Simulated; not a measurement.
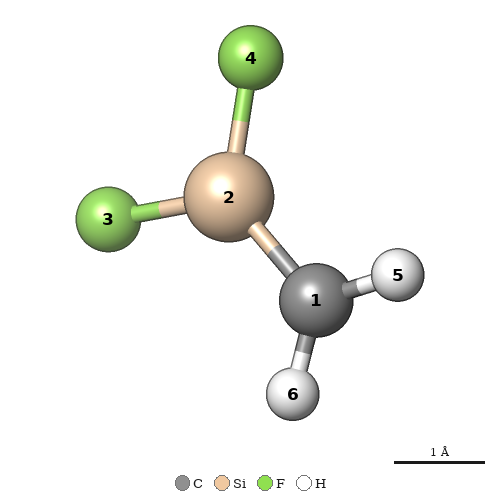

The computed structure is the end point of a PBE0-D4/def2-TZVP optimisation. No frequency run is at hand to confirm it as a minimum.

Give these bond angles: Si2–C1–H5, H5–C1–H6, C1–Si2–F3, F3–Si2–F4.

```json
{"angle": "Si2–C1–H5", "degrees": "120.7"}
{"angle": "H5–C1–H6", "degrees": "118.6"}
{"angle": "C1–Si2–F3", "degrees": "126.8"}
{"angle": "F3–Si2–F4", "degrees": "106.4"}
```

Run time: the PBE0-D4/def2-TZVP run behind this (6 atoms in its input) needed 16 s (wall time) on 2 threads of Arm Neoverse V2. The host was shared, and the program was a development build.
